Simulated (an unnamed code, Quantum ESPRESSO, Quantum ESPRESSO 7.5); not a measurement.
**Li(110), 4 layers, one monolayer of Na on longbridge sites against a metal electrode**

Wanted: the capacitance of Li(110), 4 layers, one monolayer of Na on longbridge sites by the effective screening medium.

Main program and level: Quantum ESPRESSO 7.5; plane-wave DFT, PBE, GBRV ultrasoft pseudopotentials (geometry by the unnamed code with PAW datasets; geometry under PBE).

### 1. Set-up

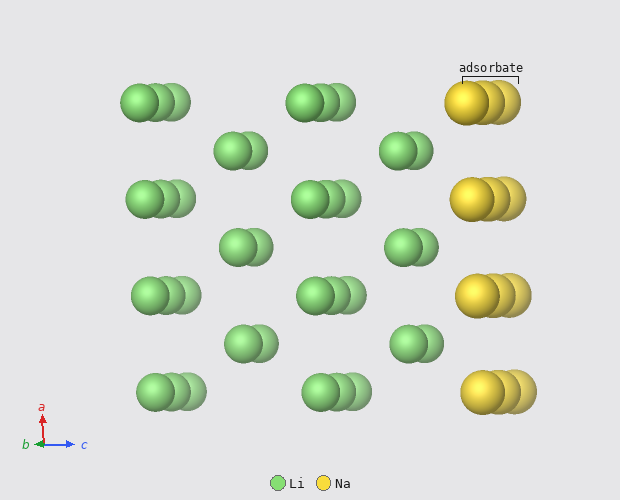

The starting structure, seen from the side, with the c axis across the page (lithium green, sodium yellow). 3×2×1 cells are drawn. Some periodic images of atoms are drawn too.

The cell holds 5 atoms: 4 Li and 1 Na. Cell: a = 3.022 Å, b = 3.022 Å, c = 25.403 Å, α = 90.0°, β = 90.0°, γ = 70.5°. It derives from Li. Vacuum lies along c.

### 2. Relaxation with the unnamed code

The geometry comes first, from a plane-wave PAW code, so that the later runs on this slab share one structure.

input.yaml reads:

```yaml
crystal:
  lattice:
    - [2.4678026663, -1.745, 0.0]
    - [2.4678026663, 1.745, 0.0]
    - [0.0, 0.0, 25.403407999]
  atoms:
    - { symbol: Li, position: [0.0, 0.0, 0.3070454169] }
    - { symbol: Li, position: [0.5, 0.5, 0.404189968] }
    - { symbol: Li, position: [0.0, 0.0, 0.5013345191] }
    - { symbol: Li, position: [0.5, 0.5, 0.5984790702] }
    - { symbol: Na, position: [0.0, 0.0, 0.6916213292] }
kpoints:
  mp_grid: { grid: [8, 8, 1] }
hamiltonian:
  xc: pbe
scf:
  occupations: { method: fermi_dirac, width: 0.1 }
  convergence: { dr2_threshold: 1.0e-08 }
efield:
  axis: 3
  dipole_correction: true
  ramp_position: 0.97
  ramp_width: 0.04
relax:
  f_tol: 0.01
  constraints: [{ sites: [0, 1] }]
output:
  write_potential: true
  write_density: true
  volumetric_format: npy
```

On the command line:

```bash
dft run input.yaml --threads 2 --pin off --max-ram 4096MiB --backend cpu --events-out ev --progress --plain --runs-dir out
```

Numbers of over 12 decimals in the logs are rounded to 6 here.

Log:

```text
Engine: dft, x86_64-unknown-linux-gnu
Pseudopotentials: kind: paw
Pseudopotential: Li, paw, valence charge 3, recommended cutoff 420 eV (normal), Li.paw
Pseudopotential: Na, paw, valence charge 9, recommended cutoff 420 eV (normal), Na.paw
Functional definition: PBE
  parameter kappa = 0.804
  parameter beta = 0.066725
  exchange = pbe_x(kappa = kappa, mu = beta*pi^2/3)
  correlation = pbe_c(beta = beta)
Crystal: 5 atoms, lattice volume = 218.790 Å³
Basis set: ecut = 420 eV, 4225 PW (Γ), exchange–correlation on 48×48×360 points (8 copies of the dense FFT grid, shifted against one another)
Bands: 16, of which v1, the nominal top of the filled ones, is band 11 counted from 1 (10 counted from 0)
Symmetry: 4 space group operations
Space group: Cmm2 (ITA 35), of the structure as read, at distance tolerance 6.0e-5 Å
k-points: 21 of 64
Non-local potential: Li, projectors of the file, l = 0: 3, l = 1: 2, l = 2: 1
Non-local potential: Na, projectors of the file, l = 0: 3, l = 1: 2, l = 2: 1
PAW form: soft (Blöchl's): semilocal exchange-correlation on the pseudo side does not see the compensation charge
PAW one-centre angular grid: Li, 110 points (default); XC on 64 Gauss nodes
PAW one-centre angular grid: Na, 110 points (default); XC on 64 Gauss nodes
Initial density: superposition of atomic densities (neutral atoms: chi_scale 0, normalization atom), corrected by the library's trained network
Initial wavefunctions: pseudopotential atomic-orbital guess
Functional: x = pbe(κ = 0.804, μ = 0.219515), c = pbe(β = 0.066725)
SCF iter   1: F=—  HF=-2304.554739 eV  |F-HF|=—  |Δ(HF+E_count)|=         —  Δρ=1.90e-3  dr2=4.39e-1  ethr=1.77e-3  p=0.038 e·Å  D=3.13e-2 V/Å  ΔV_dip=-0.79 eV  dr2_dipole=3.05e-1  V_vac-E_F(+/−)=2.47/3.27 eV  ⟨swp⟩=6.2  Hψ=1848  notcnv=0
efield: sawtooth ramp at fractional position 0.9700 (set: `efield.ramp_position`, or a place that a band, a saddle search or an elastic batch's reference lends), width 0.0400; the density the first Hamiltonian is built on has a dipole p = 0.038 e·Å; the dipole correction subtracts the counter field D = 3.13e-2 V/Å, which shifts the + side's vacuum level by -0.79 eV against the − side's; the planar-averaged density in the ramp window peaks in size at 1.0e-4 e/Å³
preconditioner: auto → LDOS  [metal: Δε(μ)=0.076 eV  Ē_g=3.639 eV  σ=0.100 eV  W_gap=0.18  n_scr=14 (ndim 8)  ℏωp=5.6 eV  f_vac=0.436  D(μ)=2.55/eV (n_scr^D=10)  β→1.0]
SCF iter   2: F=—  HF=-2304.530620 eV  |F-HF|=—  |Δ(HF+E_count)|=   2.41e-2  Δρ=6.25e-4  dr2=1.68e-3  ethr=1.77e-3  p=0.024 e·Å  D=1.98e-2 V/Å  ΔV_dip=-0.50 eV  dr2_dipole=2.85e-5  V_vac-E_F(+/−)=2.78/3.28 eV  ⟨swp⟩=1.8  Hψ=531  notcnv=0
SCF iter   3: F=—  HF=-2304.531506 eV  |F-HF|=—  |Δ(HF+E_count)|=   8.86e-4  Δρ=2.01e-4  dr2=1.84e-3  ethr=8.00e-6  p=0.021 e·Å  D=1.71e-2 V/Å  ΔV_dip=-0.43 eV  dr2_dipole=1.00e-3  V_vac-E_F(+/−)=2.85/3.28 eV  ⟨swp⟩=2.0  Hψ=505  notcnv=0
SCF iter   4: F=—  HF=-2304.531395 eV  |F-HF|=—  |Δ(HF+E_count)|=   1.11e-4  Δρ=1.06e-4  dr2=4.41e-5  ethr=8.00e-6  p=0.018 e·Å  D=1.47e-2 V/Å  ΔV_dip=-0.37 eV  dr2_dipole=9.94e-6  V_vac-E_F(+/−)=2.92/3.29 eV  ⟨swp⟩=1.0  Hψ=336  notcnv=0
SCF iter   5: F=—  HF=-2304.531421 eV  |F-HF|=—  |Δ(HF+E_count)|=   2.58e-5  Δρ=6.11e-5  dr2=9.49e-6  ethr=2.10e-7  p=0.016 e·Å  D=1.36e-2 V/Å  ΔV_dip=-0.35 eV  dr2_dipole=2.00e-7  V_vac-E_F(+/−)=2.95/3.29 eV  ⟨swp⟩=2.0  Hψ=555  notcnv=0
SCF iter   6: F=—  HF=-2304.531405 eV  |F-HF|=—  |Δ(HF+E_count)|=   1.57e-5  Δρ=1.92e-5  dr2=1.98e-6  ethr=4.52e-8  p=0.016 e·Å  D=1.33e-2 V/Å  ΔV_dip=-0.34 eV  dr2_dipole=6.12e-7  V_vac-E_F(+/−)=2.96/3.29 eV  ⟨swp⟩=2.0  Hψ=535  notcnv=0
SCF iter   7: F=—  HF=-2304.531405 eV  |F-HF|=—  |Δ(HF+E_count)|=   1.76e-7  Δρ=2.22e-6  dr2=1.33e-8  ethr=9.45e-9  p=0.016 e·Å  D=1.32e-2 V/Å  ΔV_dip=-0.34 eV  dr2_dipole=1.35e-9  V_vac-E_F(+/−)=2.96/3.29 eV  ⟨swp⟩=2.0  Hψ=444  notcnv=0
SCF iter   8: F=-2304.531405 eV  HF=-2304.531405 eV  |F-HF|=5.43e-10  |Δ(HF+E_count)|=   9.99e-9  Δρ=3.69e-7  dr2=1.69e-9  ethr=4.76e-11  p=0.016 e·Å  D=1.32e-2 V/Å  ΔV_dip=-0.34 eV  dr2_dipole=1.65e-9  V_vac-E_F(+/−)=2.96/3.29 eV  ⟨swp⟩=7.0  Hψ=1613  notcnv=0
SCF 1 converged in 8 iterations: F = -2304.531405 eV  dr2 = 1.69e-9
  greatest PAW one-centre occupation: 1.000 electrons in one spin orbital (limit 2), on the Li atom at site 0 (counted from 0), in its partial waves of l = 0
relax step   1: F+E_penalty+E_count = -2304.53140529 eV  Δ(F+E_penalty+E_count) = +0.000e0 eV  max|allowed force component| = 3.736e-1 eV/Å  Δτ_max = 0.0000 Å  (8 SCF iters, accepted)
Initial density: handed on by an earlier stage of this run
Initial wavefunctions: those handed on with the density
iter 1 solved again at ethr=1.87e-3 eV; its pass at ethr=3.10e-3 eV (dr2=3.92e-1 eV) is discarded
SCF iter   1: F=—  HF=-2304.625089 eV  |F-HF|=—  |Δ(HF+E_count)|=         —  Δρ=2.95e-3  dr2=3.51e-1  ethr=1.87e-3  p=0.016 e·Å  D=1.32e-2 V/Å  ΔV_dip=-0.34 eV  dr2_dipole=3.68e-2  V_vac-E_F(+/−)=2.97/3.31 eV  ⟨swp⟩=1.0  Hψ=1837  notcnv=0
efield: sawtooth ramp at fractional position 0.9700 (set: `efield.ramp_position`, or a place that a band, a saddle search or an elastic batch's reference lends), width 0.0400; the density the first Hamiltonian is built on has a dipole p = 0.016 e·Å; the dipole correction subtracts the counter field D = 1.32e-2 V/Å, which shifts the + side's vacuum level by -0.34 eV against the − side's; the planar-averaged density in the ramp window peaks in size at 9.1e-6 e/Å³
preconditioner: auto → LDOS  [metal: Δε(μ)=0.038 eV  Ē_g=3.668 eV  σ=0.100 eV  W_gap=0.09  n_scr=14 (ndim 8)  ℏωp=5.6 eV  f_vac=0.426  D(μ)=2.49/eV (n_scr^D=10)  β→1.0]
SCF iter   2: F=—  HF=-2304.587279 eV  |F-HF|=—  |Δ(HF+E_count)|=   3.78e-2  Δρ=1.08e-3  dr2=1.00e-2  ethr=1.67e-3  p=0.011 e·Å  D=9.35e-3 V/Å  ΔV_dip=-0.24 eV  dr2_dipole=3.13e-3  V_vac-E_F(+/−)=3.07/3.31 eV  ⟨swp⟩=2.0  Hψ=419  notcnv=0
SCF iter   3: F=—  HF=-2304.589497 eV  |F-HF|=—  |Δ(HF+E_count)|=   2.22e-3  Δρ=2.39e-4  dr2=7.63e-4  ethr=4.78e-5  p=0.011 e·Å  D=8.92e-3 V/Å  ΔV_dip=-0.23 eV  dr2_dipole=1.44e-4  V_vac-E_F(+/−)=3.08/3.31 eV  ⟨swp⟩=1.6  Hψ=396  notcnv=0
SCF iter   4: F=—  HF=-2304.589458 eV  |F-HF|=—  |Δ(HF+E_count)|=   3.82e-5  Δρ=5.64e-5  dr2=1.64e-5  ethr=3.64e-6  p=0.010 e·Å  D=8.05e-3 V/Å  ΔV_dip=-0.20 eV  dr2_dipole=1.60e-9  V_vac-E_F(+/−)=3.10/3.31 eV  ⟨swp⟩=1.5  Hψ=351  notcnv=0
[...]
preconditioner: auto → LDOS  [metal: Δε(μ)=0.036 eV  Ē_g=3.673 eV  σ=0.100 eV  W_gap=0.09  n_scr=14 (ndim 8)  ℏωp=5.6 eV  f_vac=0.423  D(μ)=2.57/eV (n_scr^D=10)  β→1.0]
SCF iter   2: F=—  HF=-2304.590946 eV  |F-HF|=—  |Δ(HF+E_count)|=   1.41e-3  Δρ=2.27e-4  dr2=2.85e-3  ethr=1.39e-4  p=0.010 e·Å  D=7.95e-3 V/Å  ΔV_dip=-0.20 eV  dr2_dipole=1.99e-3  V_vac-E_F(+/−)=3.11/3.32 eV  ⟨swp⟩=1.0  Hψ=504  notcnv=0  defer=1
SCF iter   3: F=—  HF=-2304.590950 eV  |F-HF|=—  |Δ(HF+E_count)|=   4.46e-6  Δρ=5.45e-5  dr2=5.95e-5  ethr=1.36e-5  p=0.009 e·Å  D=7.47e-3 V/Å  ΔV_dip=-0.19 eV  dr2_dipole=4.03e-5  V_vac-E_F(+/−)=3.12/3.31 eV  ⟨swp⟩=1.0  Hψ=335  notcnv=0  defer=1
SCF iter   4: F=—  HF=-2304.590954 eV  |F-HF|=—  |Δ(HF+E_count)|=   3.52e-6  Δρ=1.32e-5  dr2=5.08e-6  ethr=2.83e-7  p=0.009 e·Å  D=7.19e-3 V/Å  ΔV_dip=-0.18 eV  dr2_dipole=4.04e-6  V_vac-E_F(+/−)=3.12/3.30 eV  ⟨swp⟩=1.1  Hψ=337  notcnv=0  defer=1
SCF iter   5: F=—  HF=-2304.590934 eV  |F-HF|=—  |Δ(HF+E_count)|=   1.97e-5  Δρ=5.80e-6  dr2=4.03e-7  ethr=2.42e-8  p=0.009 e·Å  D=7.21e-3 V/Å  ΔV_dip=-0.18 eV  dr2_dipole=1.61e-7  V_vac-E_F(+/−)=3.12/3.30 eV  ⟨swp⟩=1.2  Hψ=339  notcnv=0  defer=1
SCF iter   6: F=—  HF=-2304.590934 eV  |F-HF|=—  |Δ(HF+E_count)|=  7.75e-10  Δρ=3.52e-6  dr2=2.22e-8  ethr=1.92e-9  p=0.009 e·Å  D=7.21e-3 V/Å  ΔV_dip=-0.18 eV  dr2_dipole=1.19e-8  V_vac-E_F(+/−)=3.12/3.30 eV  ⟨swp⟩=2.0  Hψ=432  notcnv=0  defer=1
SCF iter   7: F=-2304.590934 eV  HF=-2304.590934 eV  |F-HF|=3.43e-9  |Δ(HF+E_count)|=   6.72e-9  Δρ=3.88e-7  dr2=2.24e-9  ethr=4.76e-11  p=0.009 e·Å  D=7.20e-3 V/Å  ΔV_dip=-0.18 eV  dr2_dipole=2.38e-9  V_vac-E_F(+/−)=3.12/3.30 eV  ⟨swp⟩=7.1  Hψ=1673  notcnv=0
SCF 3 converged in 7 iterations: F = -2304.590934 eV  dr2 = 2.24e-9
relax step   3: F+E_penalty+E_count = -2304.59093386 eV  Δ(F+E_penalty+E_count) = -1.477e-3 eV  max|allowed force component| = 5.189e-3 eV/Å  Δτ_max = 0.0418 Å  (7 SCF iters, accepted)
[...]
relax step   4: F+E_penalty+E_count = -2304.59106390 eV  Δ(F+E_penalty+E_count) = -1.300e-4 eV  max|allowed force component| = 2.410e-3 eV/Å  Δτ_max = 0.0258 Å  (6 SCF iters, accepted)
SCF iter   1: F=—  HF=-2304.591119 eV  |F-HF|=—  |Δ(HF+E_count)|=         —  Δρ=9.71e-5  dr2=8.43e-4  ethr=3.50e-5  p=0.008 e·Å  D=7.00e-3 V/Å  ΔV_dip=-0.18 eV  dr2_dipole=1.50e-4  V_vac-E_F(+/−)=3.12/3.30 eV  ⟨swp⟩=2.3  Hψ=840  notcnv=0  defer=1
efield: sawtooth ramp at fractional position 0.9700 (set: `efield.ramp_position`, or a place that a band, a saddle search or an elastic batch's reference lends), width 0.0400; the density the first Hamiltonian is built on has a dipole p = 0.008 e·Å; the dipole correction subtracts the counter field D = 7.00e-3 V/Å, which shifts the + side's vacuum level by -0.18 eV against the − side's; the planar-averaged density in the ramp window peaks in size at 7.9e-6 e/Å³
preconditioner: auto → LDOS  [metal: Δε(μ)=0.015 eV  Ē_g=3.666 eV  σ=0.100 eV  W_gap=0.04  n_scr=14 (ndim 8)  ℏωp=5.6 eV  f_vac=0.422  D(μ)=2.57/eV (n_scr^D=10)  β→1.0]
SCF iter   2: F=—  HF=-2304.591079 eV  |F-HF|=—  |Δ(HF+E_count)|=   3.98e-5  Δρ=2.64e-5  dr2=1.22e-5  ethr=4.01e-6  p=0.008 e·Å  D=6.93e-3 V/Å  ΔV_dip=-0.18 eV  dr2_dipole=7.64e-6  V_vac-E_F(+/−)=3.13/3.30 eV  ⟨swp⟩=1.0  Hψ=504  notcnv=0  defer=1
SCF iter   3: F=—  HF=-2304.591097 eV  |F-HF|=—  |Δ(HF+E_count)|=   1.76e-5  Δρ=6.90e-6  dr2=7.45e-7  ethr=5.81e-8  p=0.008 e·Å  D=6.91e-3 V/Å  ΔV_dip=-0.18 eV  dr2_dipole=7.51e-10  V_vac-E_F(+/−)=3.13/3.30 eV  ⟨swp⟩=1.2  Hψ=343  notcnv=0  defer=1
SCF iter   4: F=—  HF=-2304.591083 eV  |F-HF|=—  |Δ(HF+E_count)|=   1.37e-5  Δρ=2.61e-6  dr2=1.39e-8  ethr=3.55e-9  p=0.008 e·Å  D=6.92e-3 V/Å  ΔV_dip=-0.18 eV  dr2_dipole=2.11e-9  V_vac-E_F(+/−)=3.13/3.30 eV  ⟨swp⟩=1.6  Hψ=378  notcnv=0  defer=1
SCF iter   5: F=-2304.591083 eV  HF=-2304.591083 eV  |F-HF|=9.07e-10  |Δ(HF+E_count)|=   1.36e-9  Δρ=1.71e-6  dr2=4.15e-9  ethr=4.76e-11  p=0.008 e·Å  D=6.93e-3 V/Å  ΔV_dip=-0.18 eV  dr2_dipole=5.82e-10  V_vac-E_F(+/−)=3.13/3.30 eV  ⟨swp⟩=7.4  Hψ=1754  notcnv=0
SCF 5 converged in 5 iterations: F = -2304.591083 eV  dr2 = 4.15e-9
relax step   5: F+E_penalty+E_count = -2304.59108315 eV  Δ(F+E_penalty+E_count) = -1.925e-5 eV  max|allowed force component| = 7.236e-4 eV/Å  Δτ_max = 0.0126 Å  (5 SCF iters, accepted)
NSCF: frozen V_eff on 21 k-points
the band table was solved once a step of the walk had ended and its energy, with any forces and stress, was formed, with the checks that follow a solve (2199 applications of the Hamiltonian). They found nothing against the state; the energy, forces and stress were not computed again (output.eigenvalues in the input reference)
WARN: The output density's exchange-correlation potential varies sharply where the density is thin. Do not read a vacuum level from v_tot or v_xc, or from such a field of the output density. On a cell that repeats whose density bears no net charge and no dipole along the vacuum's axis use v_es (v_loc + v_h of the components); under efield.dipole_correction with no amplitude use v_es + v_field, which holds any externa [...]
SCF converged after 5 iterations
Free energy (F): -2304.591083 eV
Harris-Foulkes:  -2304.591083 eV  (|F-HF|=9.07e-10)
Internal energy: -2304.506988 eV  (E = F + TS)
E sigma→0 (E₀):  -2304.549036 eV
Entropy (-TS):   -0.084095 eV (-16.819 meV/atom)
Fermi energy:    -0.717780 eV
Dipole field:    D = 0.006963 V/Å  (p = 0.008419 e·Å, saw-weighted, corrected)
Work function:   Φ+ = 3.1264 eV   Φ− = 3.3035 eV
Levels:          The Fermi level and band energies are counted from a zero that moves with the ramp; work functions are not
--- Per-component energies (eV) ---
  E_band       = -651.788438
  E_kinetic    = 204.974018
  E_local      = -6950.108230  (includes V_loc(G=0)·N_el)
  E_nonlocal   = -17.640145
  E_hartree    = 3151.212929
  E_xc         = -78.402404
  E_vxc        = -100.824974  (∫ρ·V_xc dr)
  E_paw        = -347.171166  (= ΣΔE_a)
  E_vpaw       = -90.362266  (= ΣTr[D̂ρ^β])
  E_aug_tail   = 0.000043  (compensation charges beyond the density's cutoff)
  E_efield     = 0.000029  (sawtooth field / dipole correction)
  E_vefield    = -0.254188  (∫n·V_field dr)
  E_ewald      = 1732.627938
  E_smearing   = -0.084095  (= −TS)
  E_closure    = -0.000000  (closes the sum)
  Σ components = -2304.591083   (vs F -2304.591083, Δ=0.00e0)
--- Forces (eV/Å), atoms counted from 1 ---
  atom   1  Li     0.00000000     0.00000000     0.09058419
  atom   2  Li     0.00000000     0.00000000    -0.09108506
  atom   3  Li     0.00000000     0.00000000     0.00072364
  atom   4  Li     0.00000000     0.00000000    -0.00027981
  atom   5  Na     0.00000000     0.00000000     0.00005232
  max |Σ_I F_I| component: 4.71e-6 eV/Å
--- Band table (eV; the first three rows and the last of 21) ---
  k-point 0: bands = [... 7 lower, -25.6740, -4.2219, -3.8796, -3.1856, -2.1565, -1.0550, -0.4556, 1.7123, ... 1 higher]
  k-point 1: bands = [... 7 lower, -25.6797, -3.9822, -3.6379, -2.9466, -1.9215, -0.8052, -0.1756, 1.9691, ... 1 higher]
  k-point 2: bands = [... 7 lower, -25.6828, -3.2863, -2.9173, -2.2323, -1.2332, -0.0877, 0.6603, 2.5820, ... 1 higher]
  k-point 20: bands = [... 7 lower, -25.6985, -0.3287, 0.3077, 1.3706, 2.2796, 2.5170, 2.5416, 2.9639, ... 1 higher]
--- Relaxed structure (5 steps of the walk, 5 accepted, 0 SCFs on fresh bases) ---
  F+E_penalty+E_count = -2304.59108315 eV   max|allowed force component| = 7.236e-4 eV/Å
  atoms:
    - { symbol: Li, position: [0.0, 0.0, 0.307045] }
    - { symbol: Li, position: [0.5, 0.5, 0.404190] }
    - { symbol: Li, position: [0.0, 0.0, 0.498822] }
    - { symbol: Li, position: [0.5, 0.5, 0.592794] }
    - { symbol: Na, position: [0.0, 0.0, 0.702090] }
```

Wall time 28 s (2 threads of AMD EPYC 7R43, shared host); peak memory 0.48 GiB; 50 s of CPU time.

Relaxation path:

```
step  energy less that of the first step (eV)  largest force component (eV/Å)
   1                                   0.0000                          0.3736
   2                                  -0.0581                          0.0539
   3                                  -0.0595                          0.0052
   4                                  -0.0597                          0.0024
   5                                  -0.0597                          0.0007
```

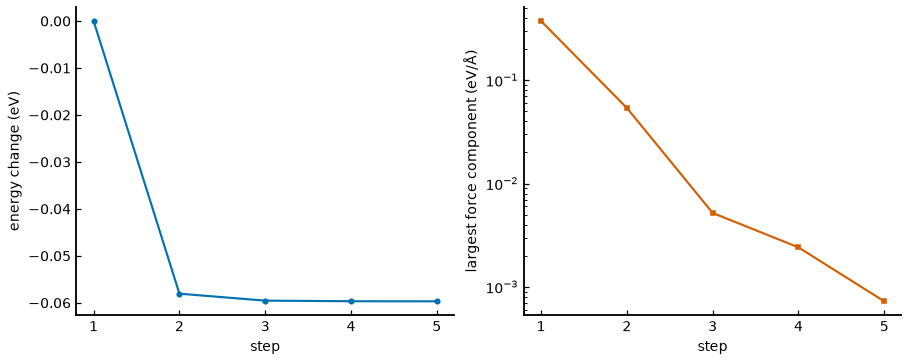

Energy and largest force along the relaxation.

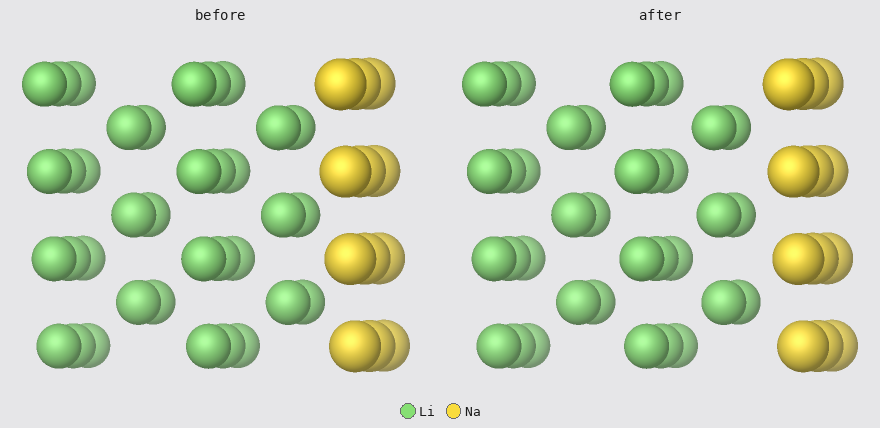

Before and after, at one scale.

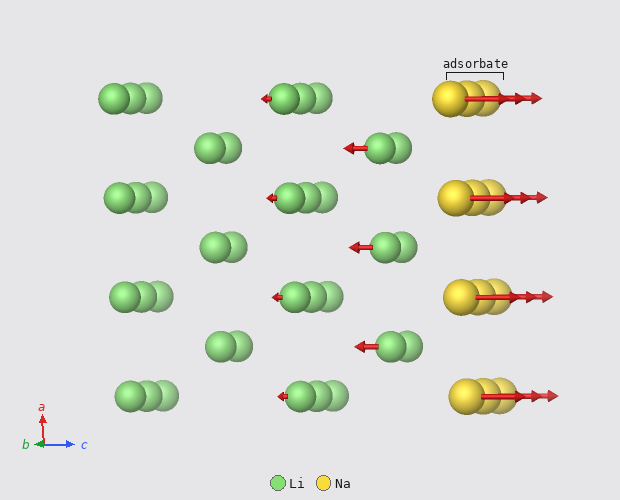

Displacements in the relaxation, exaggerated; the longest in the cell stands for 0.27 Å. 3×2×1 cells are drawn. Some periodic images of atoms are drawn too.

The atoms that moved most (Å):

```
atom     dx     dy      dz  length
 Na5  0.000  0.000   0.266   0.266
 Li4  0.000  0.000  -0.144   0.144
 Li3  0.000  0.000  -0.064   0.064
```

The relaxed structure:

```xyz
5
Lattice="2.4678 -1.7450 0.0000 2.4678 1.7450 0.0000 0.0000 0.0000 25.4034" Properties=species:S:1:pos:R:3
Li    0.0000    0.0000    7.8000
Li    2.4678    0.0000   10.2678
Li    0.0000    0.0000   12.6718
Li    2.4678    0.0000   15.0590
Na    0.0000    0.0000   17.8355
```

The relaxation lowers the energy by 12 meV an atom. Held were the atoms numbered 1 and 2; the forces quoted are those on the free ones.

Read from the output:

- free energy: -2304.5911 eV
- energy at zero smearing: -2304.5490 eV
- smearing term TS: 0.08410 eV
- Fermi energy: -0.7178 eV
- symmetry operations: 4
- work function of the upper face: 3.126 eV
- work function of the lower face: 3.303 eV
- dipole along the normal: 0.008419 e·Å

(Continued in part 2 of 5.)

[Logs are printed without paths, hosts, clocks, repeated set-up lines and the standing remarks that a program may print on its own settings, such as how far it seeks lower states.]

[Hosts, paths, dates, database ids (printed as entryN), source tags and the programs' standing remarks are cut or masked in the printed files.]

[Maps of the electrostatic potential energy from the unnamed code leave out the sawtooth potential of an applied field or a dipole correction, so their vacuum need not be flat; planar profiles and work functions include it.]
